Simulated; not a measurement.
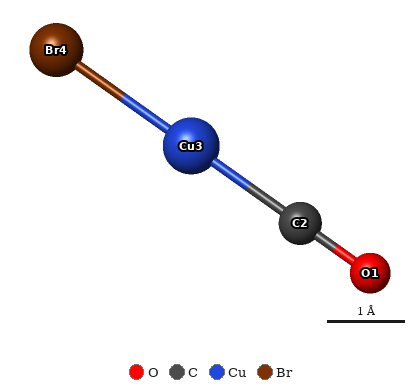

*The starting structure (ball-and-stick view, seen at an oblique angle; atoms are numbered from 1 in the order of the input). Sticks mark near contacts.*

Bond lengths as drawn: Br–Cu 2.21 Å, C–Cu 1.79 Å and C–O 1.15 Å.

CBrCuO: geometry relaxation

- system: CBrCuO
- method: RKS B2PLYP/def2-TZVPP

Figures and captions count atoms from 1; the log counts them from 0 in places.

The program's output
```
The last accepted step is kept in [file] (removed where the run ends without a failure and the disk answers)
Engine: dft, x86_64-unknown-linux-gnu
Functional definition: B2PLYP
  parameter a = 0.53
  parameter c = 0.27
  exchange = (1 - a)*b88_x + a*exact_x
  correlation = (1 - c)*lyp_c + c*(mp2_os + mp2_ss)
1310 factors; integrals over basis functions are off by at most 4.5e-4 eV
mean field evaluation 1: about -117739.8634 eV, gradient 5.9e1 eV
mean field evaluation 2: about -117740.1235 eV, gradient 5.9e1 eV
mean field evaluation 4: about -117743.1674 eV, gradient 2.4e1 eV
mean field evaluation 8: about -117744.1046 eV, gradient 5.0e-1 eV
mean field evaluation 16: about -117744.1154 eV, gradient 3.1e-4 eV
mean field -117744.11541366 eV, -4327.0164316240 hartree, gradient 3.8e-6 eV, S^2 0.000000; 0 other end points of the search recorded, 0 dependent functions left out
20 core orbitals not correlated: weight in the atoms' cores, before any rotation towards them, 1.000 or more for the frozen orbitals, at most 0.000 for the correlated occupied ones
reference -117744.11556018 eV, -4327.0164370088 hartree; 19, 19 occupied and 135, 135 virtual orbitals, 1310 factors
second order -39.87459809 eV of doubles, -0.00000000 eV of singles
the calculation of the forces begins
relax step   1: F+E_penalty+E_count = -117754.88155514 eV  Δ(F+E_penalty+E_count) = +0.000e0 eV  max|allowed force component| = 1.759e0 eV/Å  Δτ_max = 0.0000 Å  (50 SCF iters, accepted)
these checks for a lower state are left out or cut short: starts, cluster_reference, orbital_swaps, neighbouring_geometries, increment
1310 factors; integrals over basis functions are off by at most 4.6e-4 eV
mean field evaluation 32: about -117744.1697 eV, gradient 1.4e-6 eV
mean field -117744.16972555 eV, -4327.0184275492 hartree, gradient 2.6e-6 eV, S^2 0.000000; 0 other end points of the search recorded, 0 dependent functions left out
20 core orbitals not correlated: weight in the atoms' cores, before any rotation towards them, 1.000 or more for the frozen orbitals, at most 0.000 for the correlated occupied ones
reference -117744.16987184 eV, -4327.0184329251 hartree; 19, 19 occupied and 135, 135 virtual orbitals, 1310 factors
second order -39.72518219 eV of doubles, -0.00000000 eV of singles
the calculation of the forces begins
relax step   2: F+E_penalty+E_count = -117754.89552474 eV  Δ(F+E_penalty+E_count) = -1.397e-2 eV  max|allowed force component| = 2.297e-1 eV/Å  Δτ_max = 0.0116 Å  (61 SCF iters, accepted)
these checks for a lower state are left out or cut short: starts, cluster_reference, orbital_swaps, neighbouring_geometries, increment
1310 factors; integrals over basis functions are off by at most 4.6e-4 eV
mean field -117744.17618435 eV, -4327.0186649056 hartree, gradient 2.6e-6 eV, S^2 0.000000; 0 other end points of the search recorded, 0 dependent functions left out
20 core orbitals not correlated: weight in the atoms' cores, before any rotation towards them, 1.000 or more for the frozen orbitals, at most 0.000 for the correlated occupied ones
reference -117744.17633061 eV, -4327.0186702808 hartree; 19, 19 occupied and 135, 135 virtual orbitals, 1310 factors
second order -39.70229558 eV of doubles, -0.00000000 eV of singles
the calculation of the forces begins
relax step   3: F+E_penalty+E_count = -117754.89580415 eV  Δ(F+E_penalty+E_count) = -2.794e-4 eV  max|allowed force component| = 5.767e-2 eV/Å  Δτ_max = 0.0012 Å  (61 SCF iters, accepted)
these checks for a lower state are left out or cut short: starts, cluster_reference, orbital_swaps, neighbouring_geometries, increment
1310 factors; integrals over basis functions are off by at most 4.6e-4 eV
mean field -117744.18049992 eV, -4327.0188235001 hartree, gradient 2.6e-6 eV, S^2 0.000000; 0 other end points of the search recorded, 0 dependent functions left out
20 core orbitals not correlated: weight in the atoms' cores, before any rotation towards them, 1.000 or more for the frozen orbitals, at most 0.000 for the correlated occupied ones
reference -117744.18064620 eV, -4327.0188288757 hartree; 19, 19 occupied and 135, 135 virtual orbitals, 1310 factors
second order -39.68668116 eV of doubles, -0.00000000 eV of singles
the calculation of the forces begins
relax step   4: F+E_penalty+E_count = -117754.89590383 eV  Δ(F+E_penalty+E_count) = -9.968e-5 eV  max|allowed force component| = 3.413e-3 eV/Å  Δτ_max = 0.0018 Å  (61 SCF iters, accepted)
these checks for a lower state are left out or cut short: starts, cluster_reference, orbital_swaps, neighbouring_geometries, increment
1310 factors; integrals over basis functions are off by at most 4.6e-4 eV
mean field evaluation 64: about -117743.8615 eV, gradient 5.5e-3 eV
mean field -117744.18039615 eV, -4327.0188196866 hartree, gradient 2.6e-6 eV, S^2 0.000000; 0 other end points of the search recorded, 0 dependent functions left out
20 core orbitals not correlated: weight in the atoms' cores, before any rotation towards them, 1.000 or more for the frozen orbitals, at most 0.000 for the correlated occupied ones
reference -117744.18054243 eV, -4327.0188250622 hartree; 19, 19 occupied and 135, 135 virtual orbitals, 1310 factors
second order -39.68706675 eV of doubles, -0.00000000 eV of singles
the calculation of the forces begins
relax step   5: F+E_penalty+E_count = -117754.89590417 eV  Δ(F+E_penalty+E_count) = -3.405e-7 eV  max|allowed force component| = 2.150e-4 eV/Å  Δτ_max = 0.0001 Å  (61 SCF iters, accepted)
1310 factors; integrals over basis functions are off by at most 4.6e-4 eV
mean field evaluation 96: about -117744.1804 eV, gradient 1.0e-2 eV
```

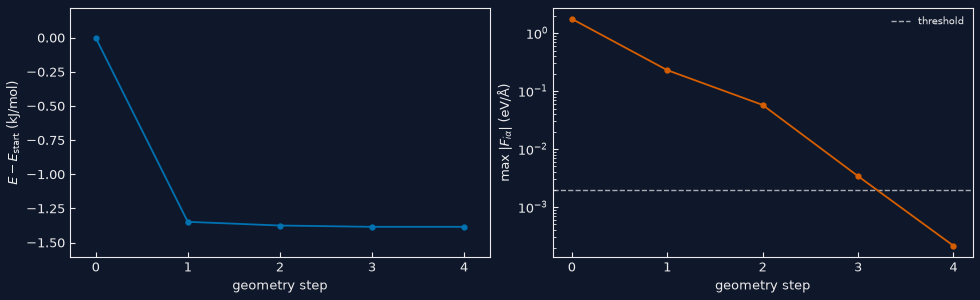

*Progress of the relaxation, step by step (the first geometry is step 0 here and step 1 in the log).*

Over 4 geometry steps the energy falls by 1.38 kJ/mol. The largest force component goes from 1.8 to 0.00021 eV/Å. O1 moves most after the best rigid fit: 0.010 Å. Largest moves by element: O 0.010 Å, Br 0.006 Å, C 0.006 Å, Cu 0.002 Å. Among the contacts that change: O1–C2 1.149 → 1.133 Å, Cu3–Br4 2.214 → 2.206 Å, C2–Cu3 1.790 → 1.797 Å. (Atoms are counted from 1 in the order of the input.)

```
mean field -117744.18039615 eV, -4327.0188196866 hartree, gradient 2.6e-6 eV, S^2 0.000000; 1 other end points of the search recorded, 0 dependent functions left out
20 core orbitals not correlated: weight in the atoms' cores, before any rotation towards them, 1.000 or more for the frozen orbitals, at most 0.000 for the correlated occupied ones
reference -117744.18054243 eV, -4327.0188250622 hartree; 19, 19 occupied and 135, 135 virtual orbitals, 1310 factors
second order -39.68706675 eV of doubles, -0.00000000 eV of singles
the calculation of the forces begins
Total energy: -117754.89605045 eV, -4327.4126127188 hartree
Atom 0 at     0.000000     0.000000    -2.300096 Å, force    -0.000000     0.000000    -0.000187 eV/Å
Atom 1 at    -0.000000    -0.000000    -1.166963 Å, force     0.000000    -0.000000     0.000186 eV/Å
Atom 2 at    -0.000000    -0.000000     0.630467 Å, force     0.000000     0.000000     0.000215 eV/Å
Atom 3 at     0.000000     0.000000     2.836592 Å, force     0.000000    -0.000000    -0.000214 eV/Å
Dipole moment:     0.000000     0.000000    -0.943330 e Å
```

Trajectory as extended XYZ (Å, eV, eV/Å), 5 frames, from step=1 to step=5
```
4
Properties=species:S:1:pos:R:3:forces:R:3 step=1 energy=-117754.88155
O     0.0000    0.0000   -2.3102    0.0000   0.0000   1.6948
C     0.0000    0.0000   -1.1613    0.0000   0.0000  -1.7595
Cu    0.0000    0.0000    0.6287    0.0000   0.0000   0.1730
Br    0.0000    0.0000    2.8428    0.0000   0.0000  -0.1083
4
Properties=species:S:1:pos:R:3:forces:R:3 step=2 energy=-117754.89552
O     0.0000    0.0000   -2.2986    0.0000   0.0000   0.1418
C     0.0000    0.0000   -1.1641    0.0000   0.0000  -0.2297
Cu    0.0000    0.0000    0.6274    0.0000   0.0000   0.1094
Br    0.0000    0.0000    2.8352    0.0000   0.0000  -0.0215
4
Properties=species:S:1:pos:R:3:forces:R:3 step=3 energy=-117754.89580
O     0.0000    0.0000   -2.2983    0.0000   0.0000  -0.0132
C     0.0000    0.0000   -1.1652    0.0000   0.0000  -0.0423
Cu    0.0000    0.0000    0.6286    0.0000   0.0000   0.0577
Br    0.0000    0.0000    2.8350    0.0000   0.0000  -0.0021
4
Properties=species:S:1:pos:R:3:forces:R:3 step=4 energy=-117754.89590
O     0.0000    0.0000   -2.3001    0.0000   0.0000  -0.0028
C     0.0000    0.0000   -1.1670    0.0000   0.0000   0.0022
Cu    0.0000    0.0000    0.6304    0.0000   0.0000   0.0034
Br    0.0000    0.0000    2.8367    0.0000   0.0000  -0.0028
4
Properties=species:S:1:pos:R:3:forces:R:3 step=5 energy=-117754.89590
O     0.0000    0.0000   -2.3001    0.0000   0.0000  -0.0002
C     0.0000    0.0000   -1.1670    0.0000   0.0000   0.0002
Cu    0.0000    0.0000    0.6305    0.0000   0.0000   0.0002
Br    0.0000    0.0000    2.8366    0.0000   0.0000  -0.0002
```

This output came from the following input.

Input file
```yaml
crystal:
  periodic: [false, false, false]
  atoms:
    - { symbol: O, position_ang: [0.0, 0.0, -2.31023514] }
    - { symbol: C, position_ang: [0.0, 0.0, -1.16127587] }
    - { symbol: Cu, position_ang: [0.0, 0.0, 0.62866763] }
    - { symbol: Br, position_ang: [0.0, 0.0, 2.84284338] }
basis:
  gaussian: { orbitals: def2-TZVPP }
hamiltonian:
  xc: { name: B2PLYP }
correlation:
  frozen_orbitals: { Br: 9, C: 1, Cu: 9, O: 1 }
relax:
  f_tol: 0.002
  max_steps: 150
```

Launch command:
```bash
dft run input.yaml --threads 4 --pin off --max-ram 10240MiB --backend cpu --events-out ev --progress --plain --runs-dir out
```

Results in brief

| quantity | value |
| --- | --- |
| outcome | converged |
| total energy | −117754.8961 eV |
| mean-field energy | −117744.1805 eV |
| SCF solution under orbital rotations | stable |
| largest force (length of the vector) at the end, held atoms and coordinates included | under 0.001 eV/Å |
| hardware | 4 threads of Intel Xeon @ 2.90GHz (Ice Lake), 64 GiB of memory available, shared host |
| wall time | 43 s (CPU time 2.6 min) |
| peak memory | 0.65 GiB |
